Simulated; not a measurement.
Geometry relaxation, with input and output: AlH3

- system: AlH3
- method: RKS BHLYP/6-31G*

The input holds or restrains some coordinates. It belongs to a series of runs on one base structure; here: pulled along the bonds that form and break, towards end B. Figures and captions count atoms from 1; the log counts them from 0 in places.

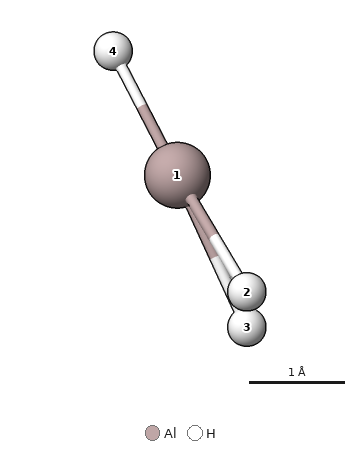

**Figure 1.** The input geometry (ball-and-stick view, seen at an oblique angle; atoms are numbered from 1 in the order of the input). Sticks mark near contacts. Bond lengths as drawn: Al–H 1.56 to 1.76 Å.

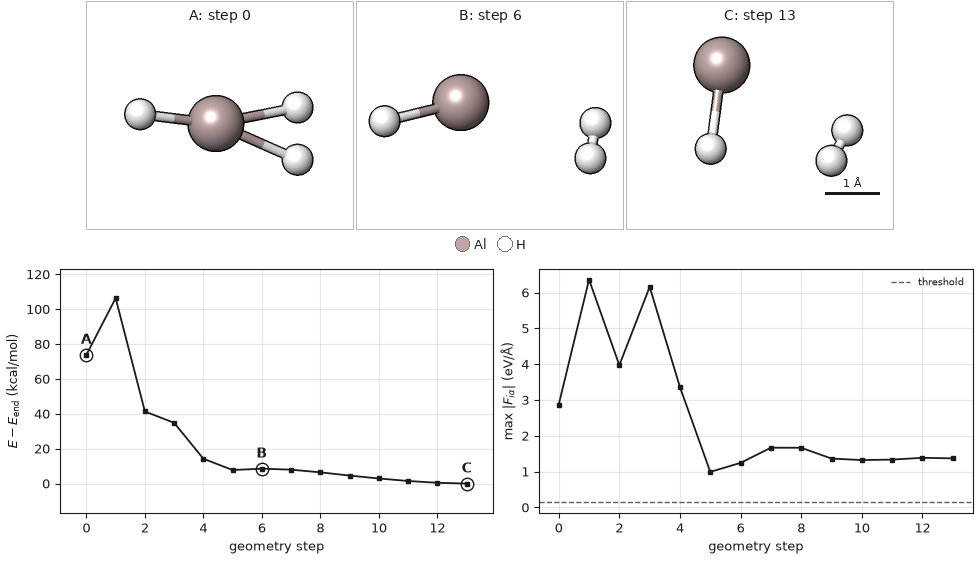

**Figure 2.** Frames of the restrained relaxation (ball-and-stick view, seen at a tilt) above the curves, on which the letters mark them (the first geometry is step 0 here and step 1 in the log).

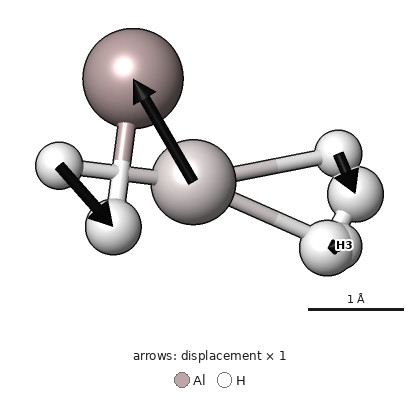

**Figure 3.** Start (faint) and end (solid) with the displacements as black arrows, at true length (ball-and-stick view, seen at a tilt). The two geometries are laid on each other by the best rigid fit. The energy falls by 73.8 kcal/mol in 13 geometry steps. Largest force component: 2.9 eV/Å at the start, 1.4 eV/Å at the end. Al1 moves most after the best rigid fit: 1.26 Å. Largest moves by element: Al 1.26 Å, H 0.87 Å. Distances before and after: Al1–H2 1.760 → 2.760 Å, H2–H3 1.010 → 0.706 Å, Al1–H4 1.560 → 1.661 Å. New bonds form: H2–H3 (1.01 → 0.71 Å). Bonds break: Al1–H2 (1.76 → 2.76 Å), Al1–H3 (1.76 → 2.76 Å). (Atoms are counted from 1 in the order of the input.)

The input and output of the run follow.

The input:
```yaml
crystal:
  periodic: [false, false, false]
  atoms:
    - { symbol: Al, position_ang: [0.0, 0.0, 0.0] }
    - { symbol: H, position_ang: [1.2076, 0.0, 1.2804] }
    - { symbol: H, position_ang: [1.7126, 0.0, 0.4057] }
    - { symbol: H, position_ang: [-1.351, 0.0, -0.78] }
basis:
  gaussian: { orbitals: "6-31G*" }
hamiltonian:
  xc: { name: BHLYP }
relax:
  f_tol: 0.15
  max_steps: 25
  restrain:
    - { distance: [1, 2], at: 0.66, k: 30.0 }
    - { distance: [0, 1], at: 2.76, k: 30.0 }
    - { distance: [0, 2], at: 2.76, k: 30.0 }
```

Launch command:
```bash
dft run input.yaml --threads 1 --pin off --max-ram 2048MiB --backend cpu --events-out ev --progress --plain --runs-dir out
```

What the program printed:
```
The last accepted step is kept in [file] (removed where the run ends without a failure and the disk answers)
Engine: dft, x86_64-unknown-linux-gnu
Functional definition: BHLYP
  parameter a = 0.5
  exchange = (1 - a)*b88_x + a*exact_x
  correlation = lyp_c
271 factors; integrals over basis functions are off by at most 6.9e-4 eV
mean field evaluation 1: about -6639.4627 eV, gradient 6.9e0 eV
mean field evaluation 2: about -6639.6823 eV, gradient 4.4e0 eV
mean field evaluation 4: about -6639.7887 eV, gradient 4.8e-2 eV
mean field evaluation 8: about -6639.7889 eV, gradient 3.2e-4 eV
mean field -6639.78887688 eV, -244.0077406149 hartree, gradient 2.7e-5 eV, S^2 0.000000; 0 other end points of the search recorded, 0 dependent functions left out
the calculation of the forces begins
reference -6639.78901508 eV, -244.0077456934 hartree; 8, 8 occupied and 17, 17 virtual orbitals, 271 factors
relax step   1: F+E_penalty+E_count = -6639.78887688 eV  Δ(F+E_penalty+E_count) = +0.000e0 eV  max|allowed force component| = 2.874e0 eV/Å  E_restraint = 31.83666593 eV  max|allowed force component, restraints' pulls added| = 4.726e1 eV/Å  Δτ_max = 0.0000 Å  (22 SCF iters, accepted)
  distance H 1 - H 2 = 1.0100 Å
  distance Al 0 - H 1 = 1.7600 Å
  distance Al 0 - H 2 = 1.7600 Å
these checks for a lower state are left out or cut short: starts, cluster_reference, orbital_swaps, neighbouring_geometries, increment
271 factors; integrals over basis functions are off by at most 6.2e-4 eV
mean field evaluation 16: about -6638.3797 eV, gradient 1.9e-3 eV
mean field -6638.37970951 eV, -243.9559546689 hartree, gradient 1.7e-5 eV, S^2 0.000000; 0 other end points of the search recorded, 0 dependent functions left out
[... from here on the field's lines of each further geometry are left out, up to the last ...]
relax step   2: F+E_penalty+E_count = -6638.37970951 eV  Δ(F+E_penalty+E_count) = +1.409e0 eV  max|allowed force component| = 6.362e0 eV/Å  E_restraint = 16.81513564 eV  max|allowed force component, restraints' pulls added| = 2.952e1 eV/Å  Δτ_max = 0.1953 Å  (28 SCF iters, accepted)
relax step   3: F+E_penalty+E_count = -6641.19839164 eV  Δ(F+E_penalty+E_count) = -2.819e0 eV  max|allowed force component| = 3.972e0 eV/Å  E_restraint = 6.63492053 eV  max|allowed force component, restraints' pulls added| = 2.257e1 eV/Å  Δτ_max = 0.2000 Å  (37 SCF iters, accepted)
relax step   4: F+E_penalty+E_count = -6641.48084412 eV  Δ(F+E_penalty+E_count) = -2.825e-1 eV  max|allowed force component| = 6.159e0 eV/Å  E_restraint = 0.39515362 eV  max|allowed force component, restraints' pulls added| = 9.335e0 eV/Å  Δτ_max = 0.1935 Å  (22 SCF iters, accepted)
relax step   5: F+E_penalty+E_count = -6642.37358115 eV  Δ(F+E_penalty+E_count) = -8.927e-1 eV  max|allowed force component| = 3.358e0 eV/Å  E_restraint = 0.03037482 eV  max|allowed force component, restraints' pulls added| = 3.885e0 eV/Å  Δτ_max = 0.2000 Å  (22 SCF iters, accepted)
relax step   6: F+E_penalty+E_count = -6642.65488202 eV  Δ(F+E_penalty+E_count) = -2.813e-1 eV  max|allowed force component| = 9.933e-1 eV/Å  E_restraint = 0.08822158 eV  max|allowed force component, restraints' pulls added| = 1.260e0 eV/Å  Δτ_max = 0.1966 Å  (22 SCF iters, accepted)
relax step   7: F+E_penalty+E_count = -6642.62040181 eV  Δ(F+E_penalty+E_count) = +3.448e-2 eV  max|allowed force component| = 1.246e0 eV/Å  E_restraint = 0.03472303 eV  max|allowed force component, restraints' pulls added| = 1.728e-1 eV/Å  Δτ_max = 0.0402 Å  (20 SCF iters, accepted)
relax step   8: F+E_penalty+E_count = -6642.64573981 eV  Δ(F+E_penalty+E_count) = -2.534e-2 eV  max|allowed force component| = 1.669e0 eV/Å  E_restraint = 0.03958053 eV  max|allowed force component, restraints' pulls added| = 7.771e-1 eV/Å  Δτ_max = 0.1033 Å  (19 SCF iters, accepted)
relax step   9: F+E_penalty+E_count = -6642.71227424 eV  Δ(F+E_penalty+E_count) = -6.653e-2 eV  max|allowed force component| = 1.667e0 eV/Å  E_restraint = 0.04737370 eV  max|allowed force component, restraints' pulls added| = 9.479e-1 eV/Å  Δτ_max = 0.1831 Å  (22 SCF iters, accepted)
relax step  10: F+E_penalty+E_count = -6642.79207730 eV  Δ(F+E_penalty+E_count) = -7.980e-2 eV  max|allowed force component| = 1.365e0 eV/Å  E_restraint = 0.04189714 eV  max|allowed force component, restraints' pulls added| = 5.589e-1 eV/Å  Δτ_max = 0.2000 Å  (21 SCF iters, accepted)
relax step  11: F+E_penalty+E_count = -6642.86509642 eV  Δ(F+E_penalty+E_count) = -7.302e-2 eV  max|allowed force component| = 1.324e0 eV/Å  E_restraint = 0.03689218 eV  max|allowed force component, restraints' pulls added| = 3.134e-1 eV/Å  Δτ_max = 0.2000 Å  (21 SCF iters, accepted)
relax step  12: F+E_penalty+E_count = -6642.92706502 eV  Δ(F+E_penalty+E_count) = -6.197e-2 eV  max|allowed force component| = 1.337e0 eV/Å  E_restraint = 0.03444029 eV  max|allowed force component, restraints' pulls added| = 2.845e-1 eV/Å  Δτ_max = 0.2000 Å  (21 SCF iters, accepted)
relax step  13: F+E_penalty+E_count = -6642.97163269 eV  Δ(F+E_penalty+E_count) = -4.457e-2 eV  max|allowed force component| = 1.387e0 eV/Å  E_restraint = 0.03217451 eV  max|allowed force component, restraints' pulls added| = 2.054e-1 eV/Å  Δτ_max = 0.2000 Å  (22 SCF iters, accepted)
the calculation of the forces begins
reference -6642.99108062 eV, -244.1254194318 hartree; 8, 8 occupied and 17, 17 virtual orbitals, 272 factors
relax step  14: F+E_penalty+E_count = -6642.99094562 eV  Δ(F+E_penalty+E_count) = -1.931e-2 eV  max|allowed force component| = 1.372e0 eV/Å  E_restraint = 0.03215112 eV  max|allowed force component, restraints' pulls added| = 7.044e-2 eV/Å  Δτ_max = 0.2000 Å  (22 SCF iters, accepted)
  distance H 1 - H 2 = 0.7062 Å
  distance Al 0 - H 1 = 2.7602 Å
  distance Al 0 - H 2 = 2.7621 Å
272 factors; integrals over basis functions are off by at most 9.8e-4 eV
mean field -6642.99094562 eV, -244.1254144706 hartree, gradient 9.0e-6 eV, S^2 0.000000; 1 other end points of the search recorded, 0 dependent functions left out
the calculation of the forces begins
reference -6642.99108062 eV, -244.1254194318 hartree; 8, 8 occupied and 17, 17 virtual orbitals, 272 factors
Total energy: -6642.99108062 eV, -244.1254194318 hartree
Atom 0 at    -1.132052    -0.015966     0.556242 Å, force    -0.058645     0.000296    -0.065899 eV/Å
Atom 1 at     1.589049    -0.000951     1.019029 Å, force    -0.014208    -0.018598     1.371508 eV/Å
Atom 2 at     1.619283     0.008888     0.313498 Å, force     0.099400     0.019182    -1.366604 eV/Å
Atom 3 at    -0.507079     0.008029    -0.982668 Å, force    -0.026546    -0.000881     0.060995 eV/Å
Dipole moment:     0.061680     0.001042    -0.043718 e Å
```

Trajectory as extended XYZ (Å, eV, eV/Å), 14 frames, from step=1 to step=14:
```
4
Properties=species:S:1:pos:R:3:forces:R:3 step=1 energy=-6639.78888
Al    0.0000    0.0000    0.0000    2.5164   0.0000   1.4527
H     1.2076    0.0000    1.2804   -2.5850   0.0000   1.2704
H     1.7126    0.0000    0.4057   -0.1922   0.0000  -2.8738
H    -1.3510    0.0000   -0.7800    0.2608   0.0000   0.1508
4
Properties=species:S:1:pos:R:3:forces:R:3 step=2 energy=-6638.37971
Al   -0.1691    0.0000   -0.0976    6.3621   0.0000   3.6723
H     1.3051    0.0000    1.3245   -1.9403   0.0000  -0.4906
H     1.7996    0.0000    0.4681   -1.3956   0.0000  -1.4350
H    -1.3664    0.0000   -0.7889   -3.0262   0.0000  -1.7466
4
Properties=species:S:1:pos:R:3:forces:R:3 step=3 energy=-6641.19839
Al   -0.2760    0.0000   -0.1714    1.3697   0.0000   0.6706
H     1.4950    0.0000    1.2831    1.4238   0.0000   0.5699
H     1.8605    0.0000    0.6586    1.1781   0.0000   0.9669
H    -1.5104    0.0000   -0.8642   -3.9715   0.0000  -2.2075
4
Properties=species:S:1:pos:R:3:forces:R:3 step=4 energy=-6641.48084
Al   -0.4383    0.0000   -0.2766    3.5564   0.0000   1.8759
H     1.6731    0.0000    1.3256   -2.8413   0.0000   6.1590
H     1.9841    0.0000    0.7962    3.9847   0.0000  -5.4767
H    -1.6497    0.0000   -0.9390   -4.6998   0.0000  -2.5582
4
Properties=species:S:1:pos:R:3:forces:R:3 step=5 energy=-6642.37358
Al   -0.5361    0.0037   -0.1022    0.0577   0.0090   0.5724
H     1.7640   -0.0005    1.3656   -1.0517   0.0009   3.3579
H     2.0483   -0.0008    0.7707    2.0297  -0.0032  -2.9385
H    -1.7069   -0.0024   -1.1280   -1.0358  -0.0067  -0.9918
4
Properties=species:S:1:pos:R:3:forces:R:3 step=6 energy=-6642.65488
Al   -0.6436    0.0070    0.0624   -0.9933   0.0034  -0.3253
H     1.8277   -0.0007    1.3880    0.0455   0.0000   0.8911
H     2.0746   -0.0018    0.7218    0.7347  -0.0034  -0.6727
H    -1.6896   -0.0045   -1.2661    0.2131   0.0000   0.1069
4
Properties=species:S:1:pos:R:3:forces:R:3 step=7 energy=-6642.62040
Al   -0.6168    0.0064    0.0324   -0.8998   0.0050  -0.1752
H     1.8070   -0.0007    1.3815   -0.0932   0.0002   1.2456
H     2.0727   -0.0015    0.7318    0.9334  -0.0035  -0.9878
H    -1.6938   -0.0041   -1.2396    0.0595  -0.0016  -0.0826
4
Properties=species:S:1:pos:R:3:forces:R:3 step=8 energy=-6642.64574
Al   -0.6798    0.0079    0.1142   -0.8571   0.0058  -0.0855
H     1.8105   -0.0007    1.3547   -0.2662   0.0021   1.6689
H     2.0497   -0.0021    0.7043    1.0298  -0.0059  -1.4976
H    -1.6112   -0.0051   -1.2671    0.0935  -0.0019  -0.0858
4
Properties=species:S:1:pos:R:3:forces:R:3 step=9 energy=-6642.71227
Al   -0.7807   -0.0409    0.2591   -0.8740  -0.0065  -0.2339
H     1.8013    0.0574    1.3036   -0.2311   0.2541   1.6675
H     1.9888   -0.0443    0.6436    0.8453  -0.2412  -1.6250
H    -1.4403    0.0278   -1.3002    0.2598  -0.0064   0.1915
4
Properties=species:S:1:pos:R:3:forces:R:3 step=10 energy=-6642.79208
Al   -0.8683   -0.0328    0.3754   -0.7348  -0.0008  -0.3008
H     1.7678    0.0263    1.2524   -0.1218   0.0757   1.3187
H     1.9106   -0.0125    0.5658    0.5850  -0.0662  -1.3652
H    -1.2409    0.0191   -1.2875    0.2715  -0.0087   0.3473
4
Properties=species:S:1:pos:R:3:forces:R:3 step=11 energy=-6642.86510
Al   -0.9429   -0.0157    0.4513   -0.5341  -0.0040  -0.2235
H     1.7261   -0.0118    1.1949   -0.1070  -0.0599   1.2336
H     1.8335    0.0228    0.4987    0.4306   0.0649  -1.3235
H    -1.0475    0.0048   -1.2388    0.2106  -0.0010   0.3134
4
Properties=species:S:1:pos:R:3:forces:R:3 step=12 energy=-6642.92706
Al   -1.0111   -0.0176    0.5062   -0.3421  -0.0013  -0.1872
H     1.6806   -0.0051    1.1365   -0.1023  -0.0344   1.2392
H     1.7589    0.0148    0.4348    0.3030   0.0380  -1.3366
H    -0.8592    0.0079   -1.1715    0.1415  -0.0022   0.2845
4
Properties=species:S:1:pos:R:3:forces:R:3 step=13 energy=-6642.97163
Al   -1.0737   -0.0176    0.5406   -0.1770   0.0005  -0.1369
H     1.6352   -0.0005    1.0777   -0.0762  -0.0174   1.3181
H     1.6862    0.0088    0.3736    0.1902   0.0194  -1.3866
H    -0.6784    0.0092   -1.0858    0.0630  -0.0025   0.2054
4
Properties=species:S:1:pos:R:3:forces:R:3 step=14 energy=-6642.99095
Al   -1.1321   -0.0160    0.5562   -0.0586   0.0003  -0.0659
H     1.5890   -0.0010    1.0190   -0.0142  -0.0186   1.3715
H     1.6193    0.0089    0.3135    0.0994   0.0192  -1.3666
H    -0.5071    0.0080   -0.9827   -0.0265  -0.0009   0.0610
```

Results in brief:

| quantity | value |
| --- | --- |
| outcome | converged under the restraints of the input |
| total energy | −6642.9911 eV |
| mean-field energy | −6642.9911 eV |
| largest force (length of the vector) at the end, held atoms and coordinates included | 1.372 eV/Å |
| hardware | 1 thread of Intel Xeon @ 2.90GHz (Ice Lake), 12 GiB of memory available, shared host |
| wall time | 9.2 s |
| peak memory | 0.1 GiB |
